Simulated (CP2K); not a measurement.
# C2H4FNS (SMILES NC(=S)CF): a chain of runs

Wanted: a geometry optimisation (PM6), then the harmonic vibrations of C2H4FNS. 

The calculation is run with CP2K 2026.2.

2 further runs of the same task are left out: 1 that didn't finish, 1 set aside as unsound or not needed.

### Step 1. The structure to begin with

C2H4FNS: 9 atoms, total charge 0, spin state singlet. SMILES: `NC(=S)CF`. All atoms were displaced at random from a relaxed shape. The run starts from this shape.

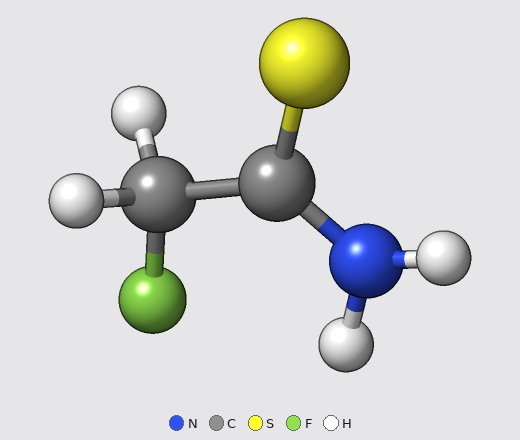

The structure, seen from a chosen angle (nitrogen blue, carbon grey, sulfur yellow, fluorine green, hydrogen white).

### Step 2. A structure relaxation at PM6 (run 1)

The input, calc.inp:

```
&FORCE_EVAL
 METHOD Quickstep
 &DFT
  CHARGE 0
  MULTIPLICITY 1
  &QS
   METHOD PM6
   EPS_DEFAULT 1.0E-10
   &SE
    &COULOMB
     CUTOFF [angstrom] 50
     RC_RANGE [angstrom] 0
    &END COULOMB
    &EXCHANGE
     CUTOFF [angstrom] 50
     RC_RANGE [angstrom] 0
    &END EXCHANGE
   &END SE
  &END QS
  &POISSON
   PERIODIC NONE
   POISSON_SOLVER ANALYTIC
  &END POISSON
  # self-consistent field
  &SCF
   SCF_GUESS ATOMIC
   EPS_SCF 1.0E-07
   MAX_SCF 100
   ADDED_MOS 8
   &DIAGONALIZATION
    ALGORITHM STANDARD
   &END DIAGONALIZATION
   &MIXING
    METHOD DIRECT_P_MIXING
    ALPHA 0.4
   &END MIXING
  &END SCF
  &PRINT
   &MOMENTS
    PERIODIC F
    REFERENCE COM
    MAX_MOMENT 1
   &END MOMENTS
   &MULLIKEN OFF
   &END MULLIKEN
   &HIRSHFELD OFF
   &END HIRSHFELD
  &END PRINT
 &END DFT
 # atoms, cell and kinds
 &SUBSYS
  # vacuum box
  &CELL
   ABC [angstrom] 11.9 9.8 11.6
   PERIODIC NONE
  &END CELL
  &COORD
   N     -1.273360    -0.306671     0.295056
   C     -0.105245     0.219401     0.531052
   S      0.166600     0.923040     2.014256
   C      0.996660     0.034117    -0.458284
   F      0.572783    -0.552408    -1.619029
   H     -1.471971    -0.728271    -0.723820
   H     -2.023482    -0.157913     0.906449
   H      1.854381    -0.571424    -0.063508
   H      1.419268     1.080099    -0.753134
  &END COORD
  &TOPOLOGY
   &CENTER_COORDINATES
   &END CENTER_COORDINATES
  &END TOPOLOGY
 &END SUBSYS
&END FORCE_EVAL

&MOTION
 &GEO_OPT
  OPTIMIZER BFGS
  MAX_ITER 100
  MAX_FORCE 1.0E-04
  RMS_FORCE 6.7E-05
 &END GEO_OPT
 &PRINT
  &TRAJECTORY
   &EACH
    GEO_OPT 1
   &END EACH
  &END TRAJECTORY
  &FORCES ON
   &EACH
    GEO_OPT 1
   &END EACH
  &END FORCES
  &RESTART OFF
  &END RESTART
  &RESTART_HISTORY OFF
  &END RESTART_HISTORY
 &END PRINT
&END MOTION

&GLOBAL
 PROJECT calc
 RUN_TYPE GEO_OPT
 PRINT_LEVEL LOW
&END GLOBAL
```

On the command line:

```bash
$ OMP_NUM_THREADS=1 cp2k.psmp calc.inp > calc.out
```

Standard output:

```text
CP2K| version string:                                       CP2K version 2026.2
 CP2K| Input file name                                                  calc.inp

 GLOBAL| Basis set file name                                           BASIS_SET
 GLOBAL| Potential file name                                           POTENTIAL
 GLOBAL| Coordinate file name                                      __STD_INPUT__
 GLOBAL| Method name                                                        CP2K
 GLOBAL| Project name                                                       calc
 GLOBAL| Run type                                                        GEO_OPT
 GLOBAL| FFT library                                                       FFTW3
 GLOBAL| Diagonalization library                                       ScaLAPACK
 GLOBAL| Global print level                                                  LOW
 GLOBAL| Total number of message passing processes                             1
 GLOBAL| Number of threads for this process                                    1
 GLOBAL| CPU model name                                 Intel(R) Xeon(R) 6975P-C

 GENERATE|  Preliminary Number of Bonds generated:                             0
 GENERATE|  Achieved consistency in connectivity generation.

                                   2008 - 2015

 SEMIEMPIRICAL|                             Coulomb Integral cutoff/taper values
 SEMIEMPIRICAL| Cutoff [a.u.]                                             94.486
 SEMIEMPIRICAL| Taper  [a.u.]                                             94.486
 SEMIEMPIRICAL| Range  [a.u.]                                              0.000

 SEMIEMPIRICAL|                            Exchange Integral cutoff/taper values
 SEMIEMPIRICAL| Cutoff [a.u.]                                             94.486
 SEMIEMPIRICAL| Taper  [a.u.]                                             94.486
 SEMIEMPIRICAL| Range  [a.u.]                                              0.000

 TOTAL NUMBERS AND MAXIMUM NUMBERS

  Total number of            - Atomic kinds:                                   5
                             - Atoms:                                          9
                             - Shell sets:                                    15
                             - Shells:                                        15
                             - Primitive Cartesian functions:                 90
                             - Cartesian basis functions:                     30
                             - Spherical basis functions:                     29

  Maximum angular momentum of the orbital basis functions:                     2

 SCF PARAMETERS         Density guess:                                    ATOMIC
                        --------------------------------------------------------
                        max_scf:                                             100
                        max_scf_history:                                       0
                        max_diis:                                              4
                        --------------------------------------------------------
                        eps_scf:                                        1.00E-07
                        eps_scf_history:                                0.00E+00
                        eps_diis:                                       1.00E-01
                        eps_eigval:                                     1.00E-05
                        --------------------------------------------------------
                        level_shift [a.u.]:                             0.000000
                        added MOs                                         8    0
                        --------------------------------------------------------
                        Mixing method:                           DIRECT_P_MIXING
                        --------------------------------------------------------
                        No outer SCF

 BFGS| Use rational function optimization for step estimation:                NO
 BFGS| Use model Hessian for initial guess:                                  YES
 BFGS| Restart Hessian:                                                       NO
 BFGS| Trust radius:                                                       0.472

 *******************************************************************************
 ***                     STARTING GEOMETRY OPTIMIZATION                      ***
 ***                                   BFGS                                  ***
 *******************************************************************************

 Extrapolation method: initial_guess

 Number of electrons:                                                         30
 Number of occupied orbitals:                                                 15
 Number of molecular orbitals:                                                23

 Number of orbital functions:                                                 29
 Number of independent orbital functions:                                     29

 SCF WAVEFUNCTION OPTIMIZATION

[... 31 lines left out ...]
  *** SCF run converged in    28 steps ***
[... 12 lines left out ...]
 SE_DIPOLE| Moment [a.u.]           0.66649682       0.59710784       1.23970058
[... 28 lines left out ...]
  Step     Update method      Time    Convergence         Total energy    Change
[... 42 lines left out ...]
 SE_DIPOLE| Dipole type                                             non-periodic
[... 9 lines left out ...]
 OPT| Total energy [hartree]                                      -41.3165655355
[... 14 lines left out ...]
 OPT| RMS step size is converged                                              NO
[... 7 lines left out ...]
 OPT| RMS gradient is converged                                               NO
[... 54 lines left out ...]
  Heat of formation [kcal/mol]:                               -38.24023489079823
[... 4 lines left out ...]
 SE_DIPOLE| Derivative [a.u.]       0.00000000       0.00000000       0.00000000
[... 20 lines left out ...]
 OPT| Convergence limit for RMS step size                           0.0015000000
[... 7 lines left out ...]
 OPT| Convergence limit for RMS gradient                            0.0000670000
[... 54 lines left out ...]
  Total energy [eV]:                                        -1124.36853979292982
[... 6 lines left out ...]
 SE_DIPOLE| Moment [Debye]          1.60526122       1.56482716       2.48889042
[... 18 lines left out ...]
 OPT| Maximum step size is converged                                          NO
[... 7 lines left out ...]
 OPT| Maximum gradient is converged                                           NO
[... 51 lines left out ...]
  *** SCF run converged in    26 steps ***
[... 12 lines left out ...]
 SE_DIPOLE| Moment [a.u.]           0.63884713       0.61353639       0.96774283
[... 18 lines left out ...]
 OPT| Convergence limit for maximum step size                       0.0030000000
[... 7 lines left out ...]
 OPT| Convergence limit for maximum gradient                        0.0001000000
[... 23 lines left out ...]
  Step     Update method      Time    Convergence         Total energy    Change
[... 35 lines left out ...]
 SE_DIPOLE| Dipole type                                             non-periodic
[... 9 lines left out ...]
 OPT| Total energy [hartree]                                      -41.3200127805
[... 14 lines left out ...]
 OPT| RMS step size is converged                                              NO
[... 7 lines left out ...]
 OPT| RMS gradient is converged                                               NO
[... 51 lines left out ...]
  Heat of formation [kcal/mol]:                               -38.63128243533011
[... 4 lines left out ...]
 SE_DIPOLE| Derivative [a.u.]       0.00000000       0.00000000       0.00000000
[... 20 lines left out ...]
 OPT| Convergence limit for RMS step size                           0.0015000000
[... 7 lines left out ...]
 OPT| Convergence limit for RMS gradient                            0.0000670000
[... 48 lines left out ...]
  Total energy [eV]:                                        -1124.37551232294004
[... 6 lines left out ...]
 SE_DIPOLE| Moment [Debye]          1.67221218       1.57271829       2.43674204
[... 18 lines left out ...]
 OPT| Maximum step size is converged                                          NO
[... 7 lines left out ...]
 OPT| Maximum gradient is converged                                           NO
[... 43 lines left out ...]
  *** SCF run converged in    18 steps ***
[... 12 lines left out ...]
 SE_DIPOLE| Moment [a.u.]           0.65875548       0.61925843       0.96143537
[... 18 lines left out ...]
 OPT| Convergence limit for maximum step size                       0.0030000000
[... 7 lines left out ...]
 OPT| Convergence limit for maximum gradient                        0.0001000000
[... 23 lines left out ...]
  Step     Update method      Time    Convergence         Total energy    Change
[... 30 lines left out ...]
 SE_DIPOLE| Dipole type                                             non-periodic
[... 9 lines left out ...]
 OPT| Total energy [hartree]                                      -41.3200430031
[... 14 lines left out ...]
 OPT| RMS step size is converged                                             YES
[... 7 lines left out ...]
 OPT| RMS gradient is converged                                              YES
[... 47 lines left out ...]
  Heat of formation [kcal/mol]:                               -38.63650144847706
[... 4 lines left out ...]
 SE_DIPOLE| Derivative [a.u.]       0.00000000       0.00000000       0.00000000
[... 1 line left out ...]
 ENERGY| Total FORCE_EVAL ( QS ) energy [hartree]            -41.320043056683069

 OPT| **************************************************************************
 OPT| Step number                                                             10
 OPT| Optimization method                                                   BFGS
 OPT| Total energy [hartree]                                      -41.3200430567
 OPT| Effective energy change [hartree]                            -0.0000000536
 OPT| Predicted energy change [hartree]                            -0.0000000417
 OPT| Scaling factor                                                0.0000000000
 OPT| Step size                                                     0.0003943742
 OPT| Trust radius                                                  0.4724315332
 OPT| Decrease in energy                                                     YES
 OPT| Used time [s]                                                        0.022
 OPT|
 OPT| Maximum step size                                             0.0003943742
 OPT| Convergence limit for maximum step size                       0.0030000000
 OPT| Maximum step size is converged                                         YES
 OPT|
 OPT| RMS step size                                                 0.0001577256
 OPT| Convergence limit for RMS step size                           0.0015000000
 OPT| RMS step size is converged                                             YES
 OPT|
 OPT| Maximum gradient                                              0.0000472733
 OPT| Convergence limit for maximum gradient                        0.0001000000
 OPT| Maximum gradient is converged                                          YES
 OPT|
 OPT| RMS gradient                                                  0.0000183771
 OPT| Convergence limit for RMS gradient                            0.0000670000
 OPT| RMS gradient is converged                                              YES
 OPT| **************************************************************************
 OPT| Estimated peak process memory after this step [MiB]                    189

 *******************************************************************************
 ***                    GEOMETRY OPTIMIZATION COMPLETED                      ***
 *******************************************************************************

 write_final_structure: Optimization converged, writing XYZ file gladly:
  calc-FINAL-1_10.xyz

 write_final_structure: Optimization converged, writing CIF file gladly:
  calc-FINAL-1_10.cif

 write_final_structure: Done!

                    Reevaluating energy at the minimum

 Extrapolation method: ASPC

 Number of electrons:                                                         30
 Number of occupied orbitals:                                                 15
 Number of molecular orbitals:                                                23

 Number of orbital functions:                                                 29
 Number of independent orbital functions:                                     29

 SCF WAVEFUNCTION OPTIMIZATION

  Step     Update method      Time    Convergence         Total energy    Change
  ------------------------------------------------------------------------------
     1 P_Mix/Diag. 0.40E+00    0.0     0.00009676       -41.3200429482 -4.13E+01
     2 P_Mix/Diag. 0.40E+00    0.0     0.00006994       -41.3200429816 -3.34E-08
     3 DIIS/Diag.  0.71E-05    0.0     0.00008046       -41.3200430061 -2.45E-08
     4 DIIS/Diag.  0.28E-05    0.0     0.00000633       -41.3200430563 -5.03E-08
     5 DIIS/Diag.  0.38E-05    0.0     0.00001764       -41.3200430559  4.03E-10
     6 DIIS/Diag.  0.12E-05    0.0     0.00000527       -41.3200430566 -7.15E-10
     7 DIIS/Diag.  0.64E-06    0.0     0.00000314       -41.3200430567 -3.44E-11
     8 DIIS/Diag.  0.34E-06    0.0     0.00000134       -41.3200430567 -6.14E-12
     9 DIIS/Diag.  0.23E-06    0.0     0.00000096       -41.3200430567 -1.43E-12
    10 DIIS/Diag.  0.15E-06    0.0     0.00000033       -41.3200430567 -6.39E-13
    11 DIIS/Diag.  0.13E-06    0.0     0.00000054       -41.3200430567 -1.85E-13
    12 DIIS/Diag.  0.17E-06    0.0     0.00000042       -41.3200430567  2.06E-13
    13 DIIS/Diag.  0.14E-06    0.0     0.00000024       -41.3200430567 -1.92E-13
    14 DIIS/Diag.  0.12E-06    0.0     0.00000009       -41.3200430567 -1.07E-13

  *** SCF run converged in    14 steps ***

  Core-core repulsion energy [eV]:                           2194.60794581347773
  Core Hamiltonian energy [eV]:                             -1821.66951317859412
  Two-electron integral energy [eV]:                        -2994.62797043943510
  Electronic energy [eV]:                                   -3318.98349839831189

  Total energy [eV]:                                        -1124.37555258483417

  Atomic reference energy [eV]:                              1122.70011544132512
  Heat of formation [kcal/mol]:                               -38.63650144839680

 SE_DIPOLE| Dipole type                                             non-periodic
 SE_DIPOLE| Moment [a.u.]           0.65893528       0.61933398       0.96279351
 SE_DIPOLE| Moment [Debye]          1.67484625       1.57418981       2.44717677
 SE_DIPOLE| Derivative [a.u.]       0.00000000       0.00000000       0.00000000

 ENERGY| Total FORCE_EVAL ( QS ) energy [hartree]            -41.320043056682977

 MEMORY| Estimated peak process memory [MiB]                                 189

 -------------------------------------------------------------------------------
 -                                                                             -
 -                                T I M I N G                                  -
 -                                                                             -
 -------------------------------------------------------------------------------
 SUBROUTINE                       CALLS  ASD         SELF TIME        TOTAL TIME
                                MAXIMUM       AVERAGE  MAXIMUM  AVERAGE  MAXIMUM
 CP2K                                 1  1.0    0.003    0.003    0.345    0.345
 cp_geo_opt                           1  2.0    0.000    0.000    0.339    0.339
 geoopt_bfgs                          1  3.0    0.001    0.001    0.339    0.339
 cp_eval_at                          12  4.0    0.001    0.001    0.331    0.331
 qs_energies                         12  5.9    0.000    0.000    0.313    0.313
 qs_forces                           11  5.0    0.001    0.001    0.312    0.312
 scf_env_do_scf                      12  6.9    0.000    0.000    0.294    0.294
 scf_env_do_scf_inner_loop          254  7.9    0.008    0.008    0.294    0.294
 qs_scf_new_mos                     254  8.9    0.001    0.001    0.213    0.213
 calculate_dm_sparse                265  9.9    0.001    0.001    0.121    0.121
 cp_dbcsr_plus_fm_fm_t              265 10.9    0.002    0.002    0.120    0.120
 dbcsr_multiply_generic             265 11.9    0.005    0.005    0.089    0.089
 rebuild_ks_matrix                  265  9.8    0.000    0.000    0.064    0.064
 build_se_fock_matrix               265 10.8    0.001    0.001    0.064    0.064
 qs_ks_update_qs_env                254  8.9    0.001    0.001    0.059    0.059
 -------------------------------------------------------------------------------

 -------------------------------------------------------------------------------
```

Run time: 1.2 s. Hardware: 1 thread of Intel Xeon 6975P-C (Granite Rapids), shared host; peak memory 0.19 GiB.

Step by step:

```
step  energy from the first frame kept (eV)  largest force (eV/Å)
   1                                 0.0000                1.8280
   2                                -0.0774                0.3726
   3                                -0.0876                0.2220
   4                                -0.0916                0.0865
   5                                -0.0938                0.1366
   6                                -0.0944                0.1030
   7                                -0.0946                0.0408
   8                                -0.0946                0.0177
   9                                -0.0946                0.0086
  10                                -0.0946                0.0028
  11                                -0.0946                0.0028
```

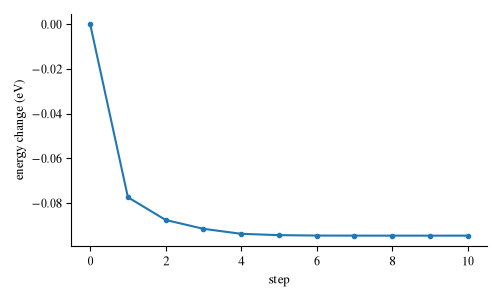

Energy along the run.

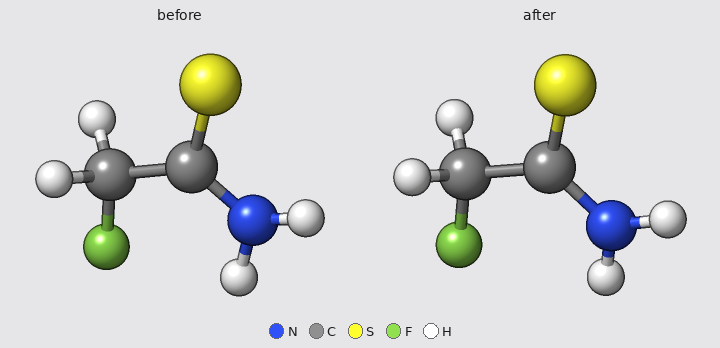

Before and after, at one scale.

After the run. Bond lengths: N1–C2 1.353 Å, C2–S3 1.657 Å, C2–C4 1.504 Å, C4–F5 1.372 Å, N1–H6 1.008 Å, N1–H7 1.016 Å, C4–H8 1.115 Å, C4–H9 1.115 Å. Some angles: N1–C2–S3 120.2°, N1–C2–C4 121.9°, S3–C2–C4 117.9°, C2–C4–F5 112.7°, C2–N1–H6 123.9°, C2–N1–H7 120.0°, C2–C4–H8 110.8°, C2–C4–H9 110.9°, F5–C4–H8 106.9°, F5–C4–H9 106.9°.

[end of part 1 of 2]
